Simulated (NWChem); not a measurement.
ZnHClF$_{2}$: single-point calculation

The run: single-point calculation of ZnHClF$_{2}$. Method and program: CAM-B3LYP/def2-SVP, RKS, dispersion D3(0) (NWChem 7.3.0).

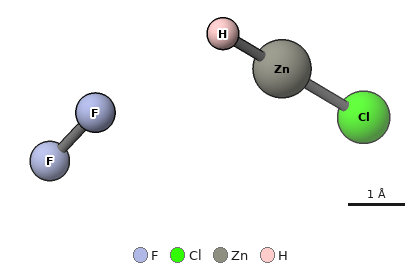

The structure (ball-and-stick view, seen at an oblique angle). Sticks mark near contacts.

## Input
```
start clf2hzn
memory total 2200 mb
charge 0

geometry units angstroms noautosym nocenter noautoz
  F    -0.583900    0.212400   -0.295000
  F     0.583900   -0.212400    0.295000
  Cl   -2.821020   -3.569880   -3.059740
  Zn   -2.891050   -1.662420   -2.179250
  H    -2.941770   -0.283240   -1.541850
end

basis "ao basis" spherical bse
  F library def2-SVP
  Cl library def2-SVP
  Zn library def2-SVP
  H library def2-SVP
end

dft
  xc xcamb88 1.00 lyp 0.81 vwn_5 0.19 hfexch 1.00
  cam 0.33 cam_alpha 0.19 cam_beta 0.46
  disp vdw 3
  grid fine
  convergence energy 1e-08
  direct
  iterations 100
  mulliken
  noprint "final vectors analysis"
end

task dft
```

Hardware: 1 thread of Intel Xeon (Granite Rapids), 16 GiB of memory available, shared host.

Command:
```bash
nwchem clf2hzn.nw > clf2hzn.out
```

## The program's output
```
Northwest Computational Chemistry Package (NWChem) 7.3.0
             --------------------------------------------------------

           Job information
           ---------------

    nwchem branch   = 7.3.0
    use scalapack   = T
    input           = clf2hzn.nw
    prefix          = clf2hzn.
    data base       = ./clf2hzn.db
    status          = startup
    nproc           =        1

           Memory information
           ------------------

    heap     =     72089594 doubles =      550.0 Mbytes
    stack    =     72089599 doubles =      550.0 Mbytes
    global   =    144179200 doubles =     1100.0 Mbytes (distinct from heap & stack)
    total    =    288358393 doubles =     2200.0 Mbytes
    verify   = yes
    hardfail = no

           Directory information
           ---------------------

  0 permanent = .
  0 scratch   = .

                                NWChem Input Module
                                -------------------

 Scaling coordinates for geometry "geometry" by  1.889725989
 (inverse scale =  0.529177249)

                             Geometry "geometry" -> ""
                             -------------------------

 Output coordinates in angstroms (scale by  1.889725989 to convert to a.u.)

  No.       Tag          Charge          X              Y              Z
 ---- ---------------- ---------- -------------- -------------- --------------
    1 F                    9.0000    -0.58390000     0.21240000    -0.29500000
    2 F                    9.0000     0.58390000    -0.21240000     0.29500000
    3 Cl                  17.0000    -2.82102000    -3.56988000    -3.05974000
    4 Zn                  30.0000    -2.89105000    -1.66242000    -2.17925000
    5 H                    1.0000    -2.94177000    -0.28324000    -1.54185000

      Atomic Mass
      -----------

      F                 18.998400
      Cl                34.968850
      Zn                63.929100
      H                  1.007825

 Effective nuclear repulsion energy (a.u.)     277.1900538775

            Nuclear Dipole moment (a.u.)
            ----------------------------
        X                 Y               Z
 ---------------- ---------------- ----------------
  -260.0841405411  -209.4644095330  -224.7544281709

            XYZ format geometry
            -------------------
     5
 geometry
 F                    -0.58390000     0.21240000    -0.29500000
 F                     0.58390000    -0.21240000     0.29500000
 Cl                   -2.82102000    -3.56988000    -3.05974000
 Zn                   -2.89105000    -1.66242000    -2.17925000
 H                    -2.94177000    -0.28324000    -1.54185000

 ==============================================================================
                                internuclear distances
 ------------------------------------------------------------------------------
       center one      |      center two      | atomic units |  angstroms
 ------------------------------------------------------------------------------
    4 Zn               |   3 Cl               |     3.97228  |     2.10204
    5 H                |   4 Zn               |     2.87275  |     1.52019
 ------------------------------------------------------------------------------
                         number of included internuclear distances:          2
 ==============================================================================

 ==============================================================================
                                 internuclear angles
 ------------------------------------------------------------------------------
        center 1       |       center 2       |       center 3       |  degrees
 ------------------------------------------------------------------------------
    3 Cl               |   4 Zn               |   5 H                |   179.97
 ------------------------------------------------------------------------------
                            number of included internuclear angles:          1
 ==============================================================================

                      Basis "ao basis" -> "" (spherical)
                      -----
  [basis functions not shown]

 Summary of "ao basis" -> "" (spherical)
 ------------------------------------------------------------------------------
       Tag                 Description            Shells   Functions and Types
 ---------------- ------------------------------  ------  ---------------------
 F                          def2-SVP                 6       14   3s2p1d
 Cl                         def2-SVP                 8       18   4s3p1d
 Zn                         def2-SVP                11       31   5s3p2d1f
 H                          def2-SVP                 3        5   2s1p

                                 NWChem DFT Module
                                 -----------------

 Summary of "ao basis" -> "ao basis" (spherical)
 ------------------------------------------------------------------------------
       Tag                 Description            Shells   Functions and Types
 ---------------- ------------------------------  ------  ---------------------
 F                          def2-SVP                 6       14   3s2p1d
 Cl                         def2-SVP                 8       18   4s3p1d
 Zn                         def2-SVP                11       31   5s3p2d1f
 H                          def2-SVP                 3        5   2s1p

  int_init: cando_txs set to always be  F
  Caching 1-el integrals
  itol2e modified to match energy
  convergence criterion.
  tol_rho modified to match energy
  convergence criterion.

            General Information
            -------------------
          SCF calculation type: DFT
          Wavefunction type:  closed shell.
          No. of atoms     :     5
          No. of electrons :    66
           Alpha electrons :    33
            Beta electrons :    33
          Charge           :     0
          Spin multiplicity:     1
          Use of symmetry is: off; symmetry adaption is: off
          Maximum number of iterations: 100
          This is a Direct SCF calculation.
          AO basis - number of functions:    82
                     number of shells:    34
          Convergence on energy requested:  1.00D-08
          Convergence on density requested:  1.00D-05
          Convergence on gradient requested:  5.00D-04

              XC Information
              --------------
                     Hartree-Fock (Exact) Exchange  1.000
                   CAM-Becke88 Exchange Functional  1.000
                      VWN V Correlation Functional  0.190 local
              Lee-Yang-Parr Correlation Functional  0.810

           Range-Separation Parameters
           ---------------------------
           Alpha           :  0.19
           Beta            :  0.46
           Gamma           :  0.33
           Short-Range HF  :     F

             Grid Information
             ----------------
          Grid used for XC integration:  fine
          Radial quadrature: Mura-Knowles
          Angular quadrature: Lebedev.
          Tag              B.-S. Rad. Rad. Pts. Rad. Cut. Ang. Pts.
          ---              ---------- --------- --------- ---------
          F                   0.50       70          13.0       590
          Cl                  1.00      123          10.0       770
          Zn                  1.35      140           9.0       974
          H                   0.35       60          10.0       590
          Grid pruning is: on
          Number of quadrature shells:   463
          Spatial weights used:  Erf1

          Convergence Information
          -----------------------
          Convergence aids based upon iterative change in
          total energy or number of iterations.
          Levelshifting, if invoked, occurs when the
          HOMO/LUMO gap drops below (HL_TOL):  1.00D-02
          DIIS, if invoked, will attempt to extrapolate
          using up to (NFOCK): 10 stored Fock matrices.

                    Damping( 0%)  Levelshifting(0.5)       DIIS
                  --------------- ------------------- ---------------
          dE  on:    start            ASAP                start
          dE off:    2 iters        100 iters           100 iters

      Screening Tolerance Information
      -------------------------------
          Density screening/tol_rho:  1.00D-11
          AO Gaussian exp screening on grid/accAOfunc:  18
          CD Gaussian exp screening on grid/accCDfunc:  20
          XC Gaussian exp screening on grid/accXCfunc:  20
          Schwarz screening/accCoul:  1.00D-09

      Dispersion Parameters
      ---------------------

             DFT-D3 Model
          s6 scale factor  :        1.000000000000
          s8 scale factor  :        1.217000000000
          sr6 scale factor :        1.378000000000
          sr8 scale factor :        1.000000000000
              vdW contrib  :       -0.000839520032

      Superposition of Atomic Density Guess
      -------------------------------------

 Sum of atomic energies:       -2435.96930086

      Non-variational initial energy
      ------------------------------

 Total energy =   -2436.005446
 1-e energy   =   -3951.422433
 2-e energy   =    1238.226933
 HOMO         =      -0.395615
 LUMO         =      -0.142482

   Time after variat. SCF:      0.3

     ---------------------------------------------
      Total Density - Mulliken Population Analysis
     ---------------------------------------------

    Atom       Charge   Shell Charges
 -----------   ------   -------------------------------------------------------
    1 F    9     9.00   1.99  1.15  0.79  3.13  1.93  0.01
    2 F    9     9.00   1.99  1.15  0.80  3.13  1.92  0.01
    3 Cl  17    17.64   2.00  1.99  1.23  0.72  5.94  2.22  3.53  0.01
    4 Zn  30    29.21   2.00  2.00  2.00  0.77  0.19  6.00  5.99  0.29  8.03  1.93  0.00
    5 H    1     1.15   0.63  0.51  0.01
   Time prior to 1st pass:      0.3

 Grid_pts file          = ./clf2hzn.gridpts.0
 Record size in doubles =  12289        No. of grid_pts per rec  =   3070
 Max. records in memory =    163        Max. recs in file   = *********

           Memory utilization after 1st SCF pass:
           Heap Space remaining (MW):       36.53            36530514
          Stack Space remaining (MW):       72.09            72089020

   convergence    iter        energy       DeltaE   RMS-Dens  Diis-err    time
 ---------------- ----- ----------------- --------- --------- ---------  ------
 d= 0,ls=0.0,diis     1  -2439.1852446699 -2.72D+03  1.13D-02  6.28D-01     1.4
 d= 0,ls=0.0,diis     2  -2439.2307310537 -4.55D-02  3.98D-03  2.12D-01     2.5
 d= 0,ls=0.0,diis     3  -2439.2502047155 -1.95D-02  7.87D-04  4.56D-03     3.8
 d= 0,ls=0.0,diis     4  -2439.2506264979 -4.22D-04  2.45D-04  1.31D-03     5.1
 d= 0,ls=0.0,diis     5  -2439.2507134757 -8.70D-05  1.01D-04  3.21D-04     6.3
  Resetting Diis
 d= 0,ls=0.0,diis     6  -2439.2507403986 -2.69D-05  3.74D-05  3.02D-06     7.6
 d= 0,ls=0.0,diis     7  -2439.2507410387 -6.40D-07  8.36D-06  3.06D-07     8.9
 d= 0,ls=0.0,diis     8  -2439.2507410621 -2.34D-08  3.37D-06  1.57D-07    10.2
 d= 0,ls=0.0,diis     9  -2439.2507410773 -1.52D-08  7.45D-07  4.92D-09    11.5
 d= 0,ls=0.0,diis    10  -2439.2507410777 -4.03D-10  4.83D-07  1.23D-09    12.7

         Total DFT energy =    -2439.250741077654
      One electron energy =    -3948.763870522313
           Coulomb energy =     1352.976490341237
    Exchange-Corr. energy =     -120.652575254081
 Nuclear repulsion energy =      277.190053877536

    Dispersion correction =       -0.000839520032

 Numeric. integr. density =       65.999999891148

     Total iterative time =     12.5s

     ---------------------------------------------
      Total Density - Mulliken Population Analysis
     ---------------------------------------------

    Atom       Charge   Shell Charges
 -----------   ------   -------------------------------------------------------
    1 F    9     9.00   1.99  1.17  0.80  3.23  1.79  0.01
    2 F    9     9.00   1.99  1.17  0.80  3.24  1.79  0.01
    3 Cl  17    17.36   2.00  1.98  1.23  0.72  5.93  2.15  3.33  0.01
    4 Zn  30    29.49   2.00  2.00  2.00  0.95  0.02  6.00  6.00  0.59  7.98  1.96  0.00
    5 H    1     1.15   0.68  0.47  0.01

     -------------------------------------------
      Total Density - Lowdin Population Analysis
     -------------------------------------------

    Atom       Charge   Shell Charges
 -----------   ------   -------------------------------------------------------
    1 F    9     9.00   1.98  1.08  0.84  3.12  1.96  0.02
    2 F    9     9.00   1.98  1.08  0.84  3.12  1.96  0.02
    3 Cl  17    17.27   2.00  1.96  1.05  0.85  5.82  2.27  3.31  0.01
    4 Zn  30    29.54   2.00  2.00  1.96  0.69  0.27  5.99  5.91  0.77  7.76  2.19  0.00
    5 H    1     1.19   0.62  0.55  0.02

 center of mass
 --------------
 x =  -3.92511423 y =  -3.17091291 z =  -3.39660592

 moments of inertia (a.u.)
 ------------------
        1524.877478126236        -624.614646920228        -717.380018696267
        -624.614646920228        1537.403311266151        -698.894107085679
        -717.380018696267        -698.894107085679        1696.911958723702

     Multipole analysis of the density
     ---------------------------------

     L   x y z        total         alpha         beta         nuclear
     -   - - -        -----         -----         ----         -------
     0   0 0 0     -0.000000    -33.000000    -33.000000     66.000000

     1   1 0 0     -0.023682    130.030229    130.030229   -260.084141
     1   0 1 0      0.653653    105.059031    105.059031   -209.464410
     1   0 0 1      0.302305    112.528367    112.528367   -224.754428

     2   2 0 0    -25.574122   -728.472336   -728.472336   1431.370549
     2   1 1 0     -3.377858   -562.322796   -562.322796   1121.267733
     2   1 0 1     -1.310753   -613.776568   -613.776568   1226.242384
     2   0 2 0    -35.835861   -554.381451   -554.381451   1072.927040
     2   0 1 1     -6.302494   -527.531887   -527.531887   1048.761280
     2   0 0 2    -29.722483   -560.469550   -560.469550   1091.216618

 Task  times  cpu:       12.7s     wall:       12.7s
 Total times  cpu:       12.7s     wall:       12.7s
```

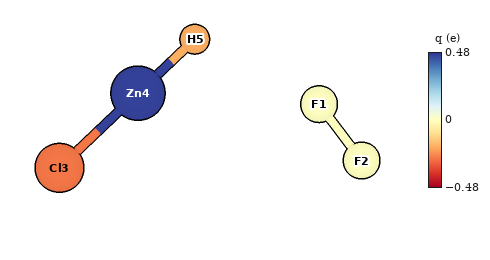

Löwdin charges, as the colour of each atom (ball-and-stick view, seen on its broad side; atoms are numbered from 1 in the order of the input). By element: F 0.00, Cl −0.27, Zn +0.46 and H −0.19 e.

## Summary

```json
{"quantity": "outcome", "value": "converged"}
{"quantity": "total energy", "value": "−2439.250741 hartree"}
{"quantity": "dispersion energy", "value": "−0.000840 hartree"}
{"quantity": "basis functions", "value": "82"}
{"quantity": "dipole moment", "value": "1.83 D"}
{"quantity": "wall time", "value": "14 s"}
{"quantity": "peak memory", "value": "0.12 GiB"}
```
